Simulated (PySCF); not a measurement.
**C2H7AlF2O: NMR shielding calculation**

C2H7AlF2O, SMILES FC[O+]([AlH3-])CF, computed with GIAO PBE0/pcSseg-1 NMR shielding, non-relativistic, gas phase (PySCF 2.14.0).

The geometry comes from this level: GFN2-xTB. Figures and captions count atoms from 1; the log counts them from 0 in places.

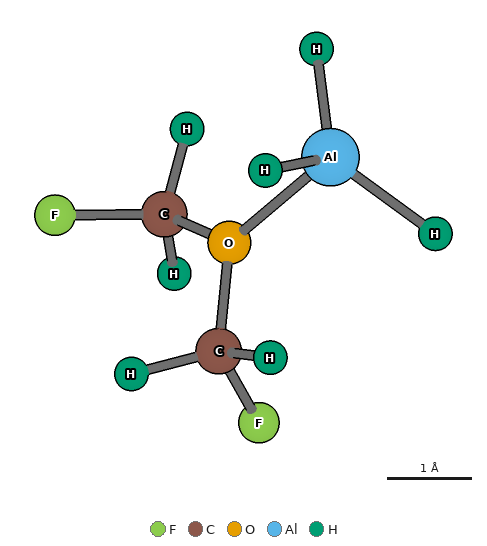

Figure 1. The structure (ball-and-stick view, seen at a tilt). Sticks mark near contacts. Bond lengths as drawn: Al–H 1.57 to 1.58 Å, Al–O 1.91 Å, C–F 1.36 Å, C–H 1.10 Å and C–O 1.39 Å.

The input:
```
{"job": {"kind": "nmr", "xc": "PBE0", "basis": "pcSseg-1"}, "charge": 0, "multiplicity": 1}
F     -1.509026    -1.253367    -1.053498
C     -1.067363    -0.779907     0.138826
O     -0.016189     0.099630    -0.075792
Al     1.628137    -0.551188     0.653278
C     -0.332670     1.284930    -0.725585
F     -1.131336     2.039388     0.074795
H     -0.663123    -1.617796     0.718916
H     -1.917297    -0.298571     0.639373
H      1.132244    -0.657513     2.148443
H      1.686674    -1.893609    -0.162208
H      2.457044     0.695791     0.169277
H      0.608122     1.823240    -0.881427
H     -0.879604     1.109457    -1.662126
```

The first line tells a small driver script what to run in PySCF; the rest is the geometry in Å.

Launched with:
```bash
OMP_NUM_THREADS=1 python <driver script> task.json out
```

Output:
```
coarse grid: 11400 points
cycle   1  E = -597.0537652021  dE =  6.703e-01  |g| = 7.431e-01  |ddm| = 2.927e+00
cycle   2  E = -596.9934388391  dE =  6.033e-02  |g| = 1.002e+00  |ddm| = 8.500e-01
cycle   3  E = -597.1473739784  dE = -1.539e-01  |g| = 6.273e-02  |ddm| = 4.824e-01
cycle   4  E = -597.1478130083  dE = -4.390e-04  |g| = 3.398e-02  |ddm| = 4.987e-02
cycle   5  E = -597.1479850757  dE = -1.721e-04  |g| = 8.651e-03  |ddm| = 2.096e-02
cycle   6  E = -597.1479967608  dE = -1.169e-05  |g| = 2.071e-03  |ddm| = 5.680e-03
cycle   7  E = -597.1479976721  dE = -9.113e-07  |g| = 2.348e-04  |ddm| = 1.597e-03
final grid: 106328 points
cycle   8  E = -597.2040614588  dE = -2.997e-05  |g| = 9.469e-03  |ddm| = 1.698e-02
cycle   9  E = -597.2040508155  dE =  1.064e-05  |g| = 1.257e-02  |ddm| = 1.000e-02
cycle  10  E = -597.2040768343  dE = -2.602e-05  |g| = 8.896e-04  |ddm| = 5.800e-03
cycle  11  E = -597.2040769964  dE = -1.621e-07  |g| = 2.482e-04  |ddm| = 7.861e-04
cycle  12  E = -597.2040770052  dE = -8.786e-09  |g| = 1.095e-04  |ddm| = 1.709e-04
cycle  13  E = -597.2040770068  dE = -1.602e-09  |g| = 1.536e-05  |ddm| = 5.498e-05
cycle  14  E = -597.2040770068  dE = -4.297e-11  |g| = 2.360e-06  |ddm| = 1.449e-05
```

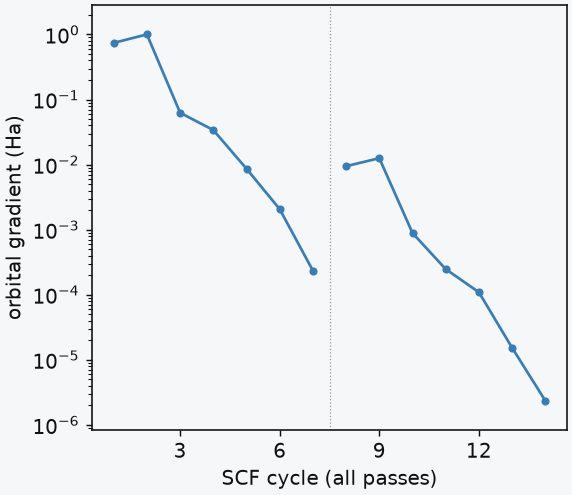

Figure 2. Convergence of the self-consistent field: orbital gradient against the SCF cycle. The dotted line marks the change from a coarse to the final integration grid. The first 7 cycles use a coarse grid, the final grid takes over at cycle 8, and the field converges after 14 cycles in all.

```
converged SCF energy = -597.2040770068

GIAO shielding tensors (ppm)
atom      isotropic    diamagn.    paramagn.     s11        s22        s33       span
  0 F      366.011     472.064    -106.053    254.791    373.602    469.639    214.848
  1 C       86.320     241.261    -154.940     62.662     79.406    116.893     54.231
  2 O      230.325     402.068    -171.743    192.905    219.768    278.301     85.396
  3 Al     400.923     795.602    -394.678    376.233    398.637    427.900     51.667
  4 C       86.032     239.385    -153.353     62.033     79.948    116.114     54.081
  5 F      362.927     472.059    -109.132    249.456    369.473    469.851    220.395
  6 H       25.327      28.742      -3.415     20.690     26.699     28.592      7.902
  7 H       25.631      28.362      -2.731     21.860     26.055     28.977      7.117
  8 H       27.290      30.004      -2.715     24.004     26.344     31.521      7.518
  9 H       27.212      30.011      -2.800     23.700     26.615     31.321      7.621
 10 H       27.437      30.389      -2.952     24.025     26.900     31.387      7.362
 11 H       25.360      28.292      -2.932     20.938     26.062     29.079      8.141
 12 H       25.625      27.862      -2.236     21.530     26.220     29.126      7.596
```

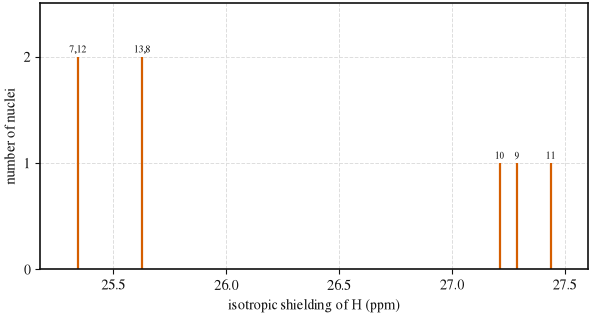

Figure 3. Isotropic shieldings of the hydrogen nuclei in this fixed geometry, labelled by atom number; shielding grows to the right, so chemical shift grows to the left. The least shielded is H7 (25.3 ppm), the most shielded H11 (27.4 ppm).

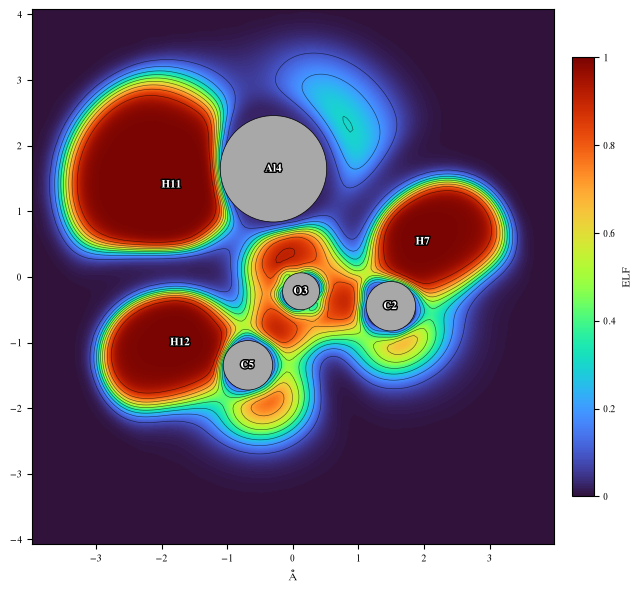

Figure 4. Electron localisation function on the plane of atoms C2, O3 and Al4. Grey discs, where drawn, cover atomic cores. Atoms in the plane: C, O, Al and H. C–O (1.39 Å): the ELF peaks at about 0.90 between the atoms, which marks a shared but strongly polarised pair. Al–O (1.91 Å): the ELF peaks at about 0.90 in the valence shell of O, 0.6 Å from its nucleus, and is about 0.40 at the midpoint. C–H (1.10 Å): the ELF climbs to about 1 towards the hydrogen, as it does in any bond to H (a covalent bond by its length). Al–H (1.57 Å): the ELF climbs to about 1 towards the hydrogen.

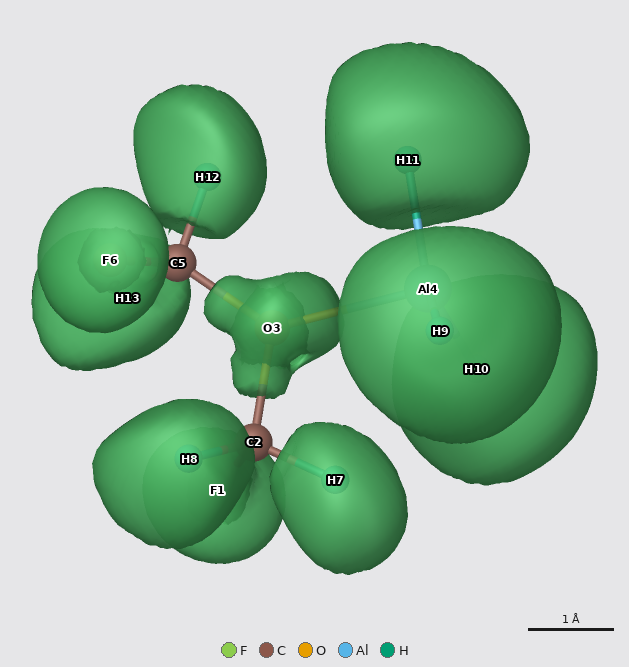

Figure 5. Isosurface of the electron localisation function at 0.75 (green), seen face on. Only the valence region is drawn (cores and ρ < 0.01 e/Å³ removed). Profiles from the grid: C–F (1.36 Å): the ELF peaks at about 0.85 between the atoms, which marks a polar covalent bond. C–O (1.39 Å): the ELF peaks at about 0.90 between the atoms (a shared but strongly polarised pair).

Results in brief:

- outcome: converged
- total energy: −597.204077 hartree
- HOMO: −7.76 eV
- LUMO: 0.23 eV
- dipole moment: 3.03 D
- isotropic shielding, F: 362.9 to 366.0 ppm
- isotropic shielding, C: 86.0 to 86.3 ppm
- isotropic shielding, O: 230.3 ppm
- isotropic shielding, Al: 400.9 ppm
- isotropic shielding, H: 25.3 to 27.4 ppm
- hardware: 1 CPU thread, shared host
- wall time: 17 s
- peak memory: 0.7 GiB

Hardware: one thread of Arm Neoverse V2. The machine was shared with other jobs.
